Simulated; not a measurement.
# linear Sb chain: one bond drawn out

Aim: how does the conductance of a linear Sb chain fall as one bond is opened?

Method: DFT LDA, plane waves, PAW; relaxation of a chain's period, in the first sound run; inputs show where later runs differ.

## (1) Starting point

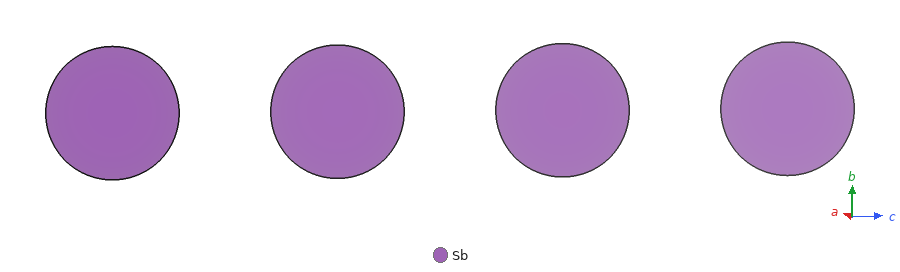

The starting structure, seen from the side, with the c axis across the page (antimony purple). 1×1×3 cells are drawn. Some periodic images of atoms are drawn too.

The cell holds 1 atom: 1 Sb. Cell: a = 7.500 Å, b = 7.500 Å, c = 2.585 Å, α = 90.0°, β = 90.0°, γ = 90.0°. Vacuum lies along a and b. The structure's axis is c.

## (2) The relaxed wire

Band widths follow the bond lengths, so the chain is relaxed first. The atoms and the third cell vector are free; the box across stays fixed as vacuum. Moments are seeded so that a magnetic state can form if it lies lower. A Fermi-Dirac smearing is set since the result may be a metal. The pressure printed is a third of the stress's trace over the whole box, vacuum included; only the stress along the axis is relaxed.

input.yaml

```yaml
crystal:
  lattice:
    - [7.5, 0.0, 0.0]
    - [0.0, 7.5, 0.0]
    - [0.0, 0.0, 2.5854]
  atoms:
    - { symbol: Sb, position: [0.5, 0.5, 0.0], spin: 0.3 }
magnetization:
  spin_polarized: true
kpoints:
  mp_grid: { grid: [1, 1, 31] }
scf:
  occupations: { method: fermi_dirac, width: 0.05 }
hamiltonian:
  xc: lda
relax:
  cell: { fix: [a, b, alpha, beta, gamma] }
  max_steps: 60
```

Run with:

```console
dft run input.yaml --threads 4 --pin off --max-ram 8192MiB --backend cpu --events-out ev --progress --plain --runs-dir out
```

Numbers of over 12 decimals in the logs are rounded to 6 here.

The program printed:

```text
Engine: dft, x86_64-unknown-linux-gnu
Pseudopotentials: kind: paw
Pseudopotential: Sb, paw, valence charge 15, recommended cutoff 420 eV (normal), Sb.paw
Functional definition: SPW92
  exchange = slater_x
  correlation = pw_c
Crystal: 1 atoms, lattice volume = 145.429 Å³
Basis set: ecut = 420 eV, 2857 PW (Γ)
Bands: 12, of which v1, the nominal top of the filled ones, is band 8 counted from 1 (7 counted from 0)
Symmetry: 16 space group operations
Space group: P4/mmm (ITA 123), of the structure as read, at distance tolerance 5.3e-5 Å
Magnetic group: BNS 123.339 (UNI 999), of the structure as read, at distance tolerance 5.3e-5 Å
k-points: 16 of 31
Non-local potential: Sb, projectors of the file, l = 0: 2, l = 1: 2, l = 2: 2, l = 3: 2
PAW form: soft (Blöchl's): semilocal exchange-correlation on the pseudo side does not see the compensation charge
PAW frozen core: Sb, regenerated for the run's functional, and the local potential with it (the file was generated under x = pbe(κ = 0.804, μ = 0.219515), c = pbe(β = 0.066725))
PAW one-centre angular grid: Sb, 590 points (default); XC on 64 Gauss nodes
Initial density: superposition of atomic densities (neutral atoms: chi_scale 0, normalization atom)
Starting moments: Σ|m| = 0.3 μB on 1 of 1 site
Initial wavefunctions: pseudopotential atomic-orbital guess
Functional: x = slater, c = lda
iter 1 solved again at ethr=7.09e-4 eV; its pass at ethr=3.10e-3 eV (dr2=1.06e-1 eV) is discarded
SCF iter   1: F=—  HF=-6334.343706 eV  |F-HF|=—  |Δ(HF+E_count)|=         —  Δρ=8.60e-3 (↑8.60e-3 ↓6.94e-3)  dr2=1.10e-1  dr2_m=6.75e-2  M=0.051 μB ∫|m|=0.051 μB  β_m=0.30  ethr=7.09e-4  ⟨swp⟩=1.1  Hψ=3443  notcnv=0
preconditioner: auto → LDOS  [metal: Δε(μ)=0.077 eV  Ē_g=9.777 eV  σ=0.050 eV  W_gap=0.35  n_scr=12 (ndim 8)  ℏωp=6.9 eV  f_vac=0.630  D(μ)=1.21/eV (n_scr^D=8)]
spin=Collinear: LDOS preconditioning applied to the charge; magnetization (m = ρ↑ − ρ↓) channel mixes plain (no charge-response kernel on spin).
SCF iter   2: F=—  HF=-6334.322337 eV  |F-HF|=—  |Δ(HF+E_count)|=   2.14e-2  Δρ=5.75e-3 (↑5.75e-3 ↓5.14e-3)  dr2=5.23e-2  dr2_m=3.40e-2  M=0.038 μB ∫|m|=0.038 μB  β_m=0.30  ethr=7.09e-4  ⟨swp⟩=1.4  Hψ=401  notcnv=0
SCF iter   3: F=—  HF=-6334.305507 eV  |F-HF|=—  |Δ(HF+E_count)|=   1.68e-2  Δρ=4.02e-3 (↑3.24e-3 ↓4.02e-3)  dr2=4.48e-3  dr2_m=1.70e-2  M=0.030 μB ∫|m|=0.030 μB  β_m=0.30  ethr=3.48e-4  ⟨swp⟩=3.0  Hψ=670  notcnv=0
SCF iter   4: F=—  HF=-6334.305984 eV  |F-HF|=—  |Δ(HF+E_count)|=   4.77e-4  Δρ=2.62e-3 (↑2.62e-3 ↓2.47e-3)  dr2=5.50e-4  dr2_m=8.55e-3  M=0.024 μB ∫|m|=0.024 μB  β_m=0.30  ethr=2.99e-5  ⟨swp⟩=2.5  Hψ=753  notcnv=0
SCF iter   5: F=—  HF=-6334.306524 eV  |F-HF|=—  |Δ(HF+E_count)|=   5.39e-4  Δρ=1.88e-3 (↑1.88e-3 ↓1.72e-3)  dr2=8.98e-5  dr2_m=4.30e-3  M=0.020 μB ∫|m|=0.020 μB  β_m=0.30  ethr=3.67e-6  ⟨swp⟩=2.0  Hψ=479  notcnv=0
SCF iter   6: F=—  HF=-6334.306858 eV  |F-HF|=—  |Δ(HF+E_count)|=   3.35e-4  Δρ=1.28e-3 (↑1.27e-3 ↓1.28e-3)  dr2=7.41e-6  dr2_m=2.16e-3  M=0.016 μB ∫|m|=0.016 μB  β_m=0.30  ethr=5.99e-7  ⟨swp⟩=2.2  Hψ=598  notcnv=0
SCF iter   7: F=—  HF=-6334.307060 eV  |F-HF|=—  |Δ(HF+E_count)|=   2.02e-4  Δρ=9.11e-4 (↑9.00e-4 ↓9.11e-4)  dr2=1.91e-6  dr2_m=1.09e-3  M=0.013 μB ∫|m|=0.013 μB  β_m=0.30  ethr=4.94e-8  ⟨swp⟩=1.8  Hψ=447  notcnv=0
Mixer restart at iter 7: flushing history
spin-set hold released at iteration 7 (site moments contracting): the magnetisation degrees of freedom join the quasi-Newton model from the next iteration; the mixer history was flushed
SCF iter   8: F=—  HF=-6334.307165 eV  |F-HF|=—  |Δ(HF+E_count)|=   1.04e-4  Δρ=6.48e-4 (↑6.42e-4 ↓6.48e-4)  dr2=9.33e-7  dr2_m=5.54e-4  M=0.011 μB ∫|m|=0.011 μB  β_m=0.65  ethr=1.27e-8  ⟨swp⟩=2.2  Hψ=518  notcnv=0
SCF iter   9: F=—  HF=-6334.307301 eV  |F-HF|=—  |Δ(HF+E_count)|=   1.36e-4  Δρ=3.71e-5 (↑3.56e-5 ↓3.71e-5)  dr2=2.95e-8  dr2_m=1.76e-6  M=0.003 μB ∫|m|=0.003 μB  β_m=0.82  ethr=6.67e-10  ⟨swp⟩=3.4  Hψ=1546  notcnv=0
SCF iter  10: F=—  HF=-6334.307305 eV  |F-HF|=—  |Δ(HF+E_count)|=   4.34e-6  Δρ=1.81e-5 (↑1.74e-5 ↓1.81e-5)  dr2=3.50e-9  dr2_m=4.18e-7  M=0.001 μB ∫|m|=0.001 μB  β_m=0.91  ethr=1.96e-10  ⟨swp⟩=4.5  Hψ=1185  notcnv=0
SCF iter  11: F=—  HF=-6334.307306 eV  |F-HF|=—  |Δ(HF+E_count)|=   1.39e-6  Δρ=1.11e-6 (↑1.11e-6 ↓1.11e-6)  dr2=2.67e-9  dr2_m=6.24e-10  M=0.000 μB ∫|m|=0.000 μB  β_m=0.86  ethr=2.33e-11  ⟨swp⟩=4.5  Hψ=1155  notcnv=0
SCF iter  12: F=—  HF=-6334.307306 eV  |F-HF|=—  |Δ(HF+E_count)|=  6.94e-10  Δρ=2.64e-7 (↑2.64e-7 ↓2.63e-7)  dr2=2.08e-10  dr2_m=2.85e-11  M=0.000 μB ∫|m|=0.000 μB  β_m=0.82  ethr=1.78e-11  ⟨swp⟩=3.6  Hψ=1021  notcnv=0
SCF iter  13: F=-6334.307306 eV  HF=-6334.307306 eV  |F-HF|=3.64e-12  |Δ(HF+E_count)|=  3.73e-11  Δρ=5.79e-8 (↑5.79e-8 ↓3.87e-8)  dr2=7.57e-12  dr2_m=1.46e-12  M=0.000 μB ∫|m|=0.000 μB  ethr=1.39e-12  ⟨swp⟩=2.5  Hψ=788  notcnv=0
WARN: the starting moments were not kept: the SCF closed with an absolute magnetisation of 2.2e-6 μB, where they sum to 0.3 μB in size (1 site). That is at most 0.1 of that sum. Measured as dr2_m measures the in/out step, that magnetisation stands 4.5e-13 eV from none, at or under the dr2_threshold of 1.0e-7 eV: it is no larger than a step whose dr2_m would equal this threshold. The system may hold no moment; this SC [...]
SCF 1 converged in 13 iterations: F = -6334.307306 eV  dr2 = 7.57e-12
  greatest PAW one-centre occupation: 0.998 electrons in one spin orbital (limit 2), on the Sb atom at site 0 (counted from 0), in its partial waves of l = 2
relax step   1: F+E_penalty+E_count = -6334.30730628 eV  Δ(F+E_penalty+E_count) = +0.000e0 eV  max|allowed force component| = 0.000e0 eV/Å  Δτ_max = 0.0000 Å  P = +0.870 GPa  Ω = 145.429 Å³  fix = [a, b, alpha, beta, gamma]  reactions: a +0.208, b +0.208 GPa  (13 SCF iters, dr2 threshold 1.00e-7 eV, accepted)
Crystal: 1 atoms, lattice volume = 150.801 Å³
Basis set: ecut = 420 eV, 3009 PW (Γ)
Initial density: handed on by an earlier stage of this run
Starting moments: Σ|m| = 0.3 μB on 1 of 1 site; this step starts from the density that it was given
Initial wavefunctions: those handed on with the density
iter 1 solved again at ethr=1.11e-5 eV; its pass at ethr=3.10e-3 eV (dr2=1.67e-3 eV) is discarded
SCF iter   1: F=—  HF=-6334.329427 eV  |F-HF|=—  |Δ(HF+E_count)|=         —  Δρ=4.52e-4 (↑4.43e-4 ↓4.52e-4)  dr2=1.79e-3  dr2_m=5.79e-5  M=-0.004 μB ∫|m|=0.004 μB  β_m=0.30  ethr=1.11e-5  ⟨swp⟩=2.4  Hψ=3478  notcnv=0
[...]
iter 4 did not close the SCF: its close was put off for a magnetic moment that had not settled (scf_convergence_deferred on its scf_iter line)
SCF iter   4: F=-6334.330234 eV  HF=-6334.330234 eV  |F-HF|=4.91e-10  |Δ(HF+E_count)|=   2.19e-7  Δρ=3.23e-6 (↑3.11e-6 ↓3.23e-6)  dr2=1.63e-8  dr2_m=4.30e-9  M=0.000 μB ∫|m|=0.000 μB  β_m=0.58  ethr=6.67e-10  ⟨swp⟩=4.4  Hψ=1271  notcnv=0
iter 5 did not close the SCF: its close was put off for a magnetic moment that had not settled (scf_convergence_deferred on its scf_iter line)
SCF iter   5: F=-6334.330234 eV  HF=-6334.330234 eV  |F-HF|=1.01e-9  |Δ(HF+E_count)|=   4.52e-9  Δρ=1.15e-6 (↑1.15e-6 ↓1.00e-6)  dr2=9.76e-10  dr2_m=1.09e-9  M=0.000 μB ∫|m|=0.000 μB  β_m=0.79  ethr=1.08e-10  ⟨swp⟩=1.9  Hψ=1206  notcnv=0
iter 6 did not close the SCF: its close was put off for a magnetic moment that had not settled (scf_convergence_deferred on its scf_iter line)
SCF iter   6: F=-6334.330234 eV  HF=-6334.330234 eV  |F-HF|=2.28e-10  |Δ(HF+E_count)|=   2.21e-9  Δρ=3.88e-7 (↑3.58e-7 ↓3.88e-7)  dr2=4.35e-11  dr2_m=1.69e-10  M=0.000 μB ∫|m|=0.000 μB  β_m=0.90  ethr=6.51e-12  ⟨swp⟩=1.0  Hψ=1165  notcnv=0
SCF iter   7: F=-6334.330234 eV  HF=-6334.330234 eV  |F-HF|=1.09e-11  |Δ(HF+E_count)|=  5.44e-10  Δρ=7.44e-8 (↑7.44e-8 ↓6.85e-8)  dr2=2.11e-12  dr2_m=5.85e-12  M=0.000 μB ∫|m|=0.000 μB  ethr=1.00e-12  ⟨swp⟩=1.0  Hψ=1052  notcnv=0
the starting moments were not kept: the SCF closed with an absolute magnetisation of 9.6e-6 μB, where they sum to 0.3 μB in size (1 site). That is at most 0.1 of that sum. Measured as dr2_m measures the in/out step, that magnetisation stands 8.1e-12 eV from none, at or under the dr2_threshold of 1.0e-7 eV: it is no larger than a step whose dr2_m would equal this threshold.
SCF 3 converged in 7 iterations: F = -6334.330234 eV  dr2 = 2.11e-12
relax step   3: F+E_penalty+E_count = -6334.33023356 eV  Δ(F+E_penalty+E_count) = -1.225e-3 eV  max|allowed force component| = 0.000e0 eV/Å  Δτ_max = 0.0000 Å  P = +0.080 GPa  Ω = 150.074 Å³  energy of the carried Pulay correction = -2.435e-4 eV  fix = [a, b, alpha, beta, gamma]  reactions: a +0.209, b +0.209 GPa  (7 SCF iters, dr2 threshold 1.00e-7 eV, accepted)
[...]
relax step   4: F+E_penalty+E_count = -6334.33064773 eV  Δ(F+E_penalty+E_count) = -4.142e-4 eV  max|allowed force component| = 0.000e0 eV/Å  Δτ_max = 0.0000 Å  P = +0.150 GPa  Ω = 149.298 Å³  energy of the carried Pulay correction = -2.033e-4 eV  fix = [a, b, alpha, beta, gamma]  reactions: a +0.209, b +0.209 GPa  (7 SCF iters, dr2 threshold 7.87e-8 eV, accepted)
Initial wavefunctions: pseudopotential atomic-orbital guess (no wavefunctions were taken with the density)
iter 1 solved again at ethr=6.44e-7 eV; its pass at ethr=3.10e-3 eV (dr2=9.66e-5 eV) is discarded
SCF iter   1: F=—  HF=-6334.330838 eV  |F-HF|=—  |Δ(HF+E_count)|=         —  Δρ=8.49e-6 (↑8.49e-6 ↓8.49e-6)  dr2=7.33e-8  dr2_m=3.78e-12  M=0.000 μB ∫|m|=0.000 μB  β_m=0.30  ethr=6.44e-7  ⟨swp⟩=2.9  Hψ=3756  notcnv=0
eigensolver tolerance schedule: the retry pair's looser diagonalisation over-reported the residual by 1317.36 of it (diagonalisation noise at 0.38 of the residual, at the tolerance the schedule requests for it); recorded, not acted on — ethr = c·dr2/N_el stays at c = 1.0e-1
preconditioner: auto → LDOS  [metal: Δε(μ)=0.086 eV  Ē_g=9.355 eV  σ=0.050 eV  W_gap=0.37  n_scr=12 (ndim 8)  ℏωp=6.8 eV  f_vac=0.645  D(μ)=1.65/eV (n_scr^D=8)]
spin=Collinear: LDOS preconditioning applied to the charge; magnetization (m = ρ↑ − ρ↓) channel mixes plain (no charge-response kernel on spin).
SCF iter   2: F=—  HF=-6334.330837 eV  |F-HF|=—  |Δ(HF+E_count)|=   1.38e-6  Δρ=5.82e-6 (↑5.82e-6 ↓5.82e-6)  dr2=3.09e-8  dr2_m=2.60e-12  M=0.000 μB ∫|m|=0.000 μB  β_m=0.58  ethr=4.88e-10  ⟨swp⟩=2.2  Hψ=650  notcnv=0
SCF iter   3: F=—  HF=-6334.330837 eV  |F-HF|=—  |Δ(HF+E_count)|=   4.90e-8  Δρ=6.44e-7 (↑6.44e-7 ↓6.44e-7)  dr2=3.82e-10  dr2_m=6.69e-13  M=0.000 μB ∫|m|=0.000 μB  β_m=0.63  ethr=2.06e-10  ⟨swp⟩=2.0  Hψ=602  notcnv=0
SCF iter   4: F=-6334.330837 eV  HF=-6334.330837 eV  |F-HF|=1.18e-11  |Δ(HF+E_count)|=  8.05e-10  Δρ=8.25e-8 (↑8.00e-8 ↓8.25e-8)  dr2=7.33e-12  dr2_m=2.44e-13  M=0.000 μB ∫|m|=0.000 μB  ethr=1.00e-12  ⟨swp⟩=4.9  Hψ=1792  notcnv=0
the starting moments were not kept: the SCF closed with an absolute magnetisation of 1.6e-6 μB, where they sum to 0.3 μB in size (1 site). That is at most 0.1 of that sum. Measured as dr2_m measures the in/out step, that magnetisation stands 2.2e-13 eV from none, at or under the dr2_threshold of 1.0e-11 eV: it is no larger than a step whose dr2_m would equal this threshold.
SCF 5 converged in 4 iterations: F = -6334.330837 eV  dr2 = 7.33e-12
relax step   5: F+E_penalty+E_count = -6334.33083666 eV  Δ(F+E_penalty+E_count) = -1.889e-4 eV  max|allowed force component| = 0.000e0 eV/Å  Δτ_max = 0.0000 Å  P = +0.149 GPa  Ω = 149.298 Å³  fix = [a, b, alpha, beta, gamma]  reactions: a +0.209, b +0.209 GPa  stress off target by 2.89e-2 GPa on what of the cell is left free  SCF on the basis re-selected at this cell (its energy is not comparable with the rows above)  (4 SCF iters)
basis re-selected at this cell: Δ(F+E_penalty+E_count) = -1.889e-4 eV, ΔP = -0.001 GPa vs the last step (what re-selecting the basis moved, of the pressure what is left beyond the Pulay correction that the steps carried, after the strain that the cell walked since its last selection, with what the two solves' SCF thresholds leave and, on support functions, any second-order correction that the steps lacked; it is no measure of the basis error at this ecutwfc). This SCF's stress stands 2.89e-2 GPa from its target on what of the cell is left free (relax.cell.stress_tol is 5.00e-2 GPa) and its largest allowed force component is 0.00e0 eV/Å (relax.f_tol is 1.00e-2 eV/Å): [rest of the remark cut]
SCF converged after 4 iterations
Magnetization: 0.0000 μB (7.5000 up, 7.5000 down)
Absolute magnetization: 0.0000 μB (∫|ρ↑−ρ↓|, with the PAW one-centre terms)
Spin contamination: 0.0000 ħ² per cell (⟨S²⟩ above its minimum at these occupations)
Per-site moments (μB) at R_I (Å): [(5.926061673712799e-7, 1.094853)]
Free energy (F): -6334.330837 eV
Harris-Foulkes:  -6334.330837 eV  (|F-HF|=1.18e-11)
Internal energy: -6334.318870 eV  (E = F + TS)
E sigma→0 (E₀):  -6334.324853 eV
Entropy (-TS):   -0.011967 eV (-11.967 meV/atom)
Fermi energy:    -2.096022 eV
--- Per-component energies (eV) ---
  E_band       = -340.877140
  E_kinetic    = 207.586653
  E_local      = -3420.927679  (includes V_loc(G=0)·N_el)
  E_nonlocal   = 366.270953
  E_hartree    = 1548.245267
  E_xc         = -136.415941
  E_vxc        = -95.411590  (∫ρ·V_xc dr)
  E_paw        = -4426.377731  (= ΣΔE_a)
  E_vpaw       = -494.886011  (= ΣTr[D̂ρ^β])
  E_aug_tail   = -0.000002  (compensation charges beyond the density's cutoff)
  E_ewald      = -473.259213
  E_core_change = 0.558824  (= ΣΔE_core)
  E_smearing   = -0.011967  (= −TS)
  E_closure    = -0.000000  (closes the sum)
  Σ components = -6334.330837   (vs F -6334.330837, Δ=0.00e0)
--- Forces (eV/Å), atoms counted from 1 ---
  atom   1  Sb     0.00000000     0.00000000     0.00000000
  max |Σ_I F_I| component: 1.14e-28 eV/Å
--- Stress (GPa, compression-positive) ---
        0.208572       0.000000       0.000000
        0.000000       0.208572       0.000000
        0.000000       0.000000       0.028906
  P = ⅓ Tr σ = 0.1487 GPa (1.487 kbar)
--- Relaxed structure (4 steps of the walk, 4 accepted, 1 SCFs on fresh bases) ---
  F+E_penalty+E_count = -6334.33083666 eV   max|allowed force component| = 0.000e0 eV/Å   (the final SCF, on the basis selected at the relaxed cell)
  cell:  # Å, volume = 149.2982 Å³
    - [7.5, 0.0, 0.0]
    - [0.0, 7.5, 0.0]
    - [0.0, 0.0, 2.654190]
  atoms:
    - { symbol: Sb, position: [0.5, 0.5, 0.0] }
```

The job ended after 6.4 s (4 threads of Intel Xeon Platinum 8375C at 2.90GHz (Ice Lake), shared host; peak memory 0.43 GiB).

Step by step:

| step | energy less that of the first step (eV) | largest force component (eV/Å) | pressure (GPa) | volume (Å³) |
| --- | --- | --- | --- | --- |
| 1 | 0.0000 | 0.0000 | 0.87 | 145.43 |
| 2 | -0.0217 | 0.0000 | 0.02 | 150.80 |
| 3 | -0.0229 | 0.0000 | 0.08 | 150.07 |
| 4 | -0.0233 | 0.0000 | 0.15 | 149.30 |
| 5* | -0.0235 | 0.0000 | 0.15 | 149.30 |

Relaxation steps marked * repeat the geometry before them on a plane-wave basis chosen anew for their cell, so energy and pressure can jump there.

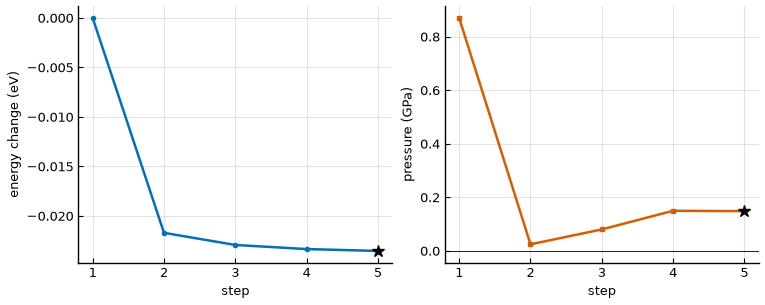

Energy and pressure along the relaxation. Stars mark steps on a basis chosen anew.

| cell as run | before | after | change |
| --- | --- | --- | --- |
| c (Å) | 2.585 | 2.654 | +2.7 % |

Final coordinates:

```xyz
1
Lattice="7.5000 0.0000 0.0000 0.0000 7.5000 0.0000 0.0000 0.0000 2.6542" Properties=species:S:1:pos:R:3
Sb    3.7500    3.7500    0.0000
```

Numbers from this step:

```yaml
energy_at_zero_smearing: -6334.3249 eV
cell_length_along_the_wire: 2.654 Å
```

The cell's length comes to 2.654 Å with no moment.

[end of part 1 of 4]

[Logs are printed without paths, hosts, clocks, repeated set-up lines and the standing remarks that a program may print on its own settings, such as how far it seeks lower states.]

[Hosts, paths, dates, database ids (printed as entryN), source tags and the programs' standing remarks are cut or masked in the printed files.]
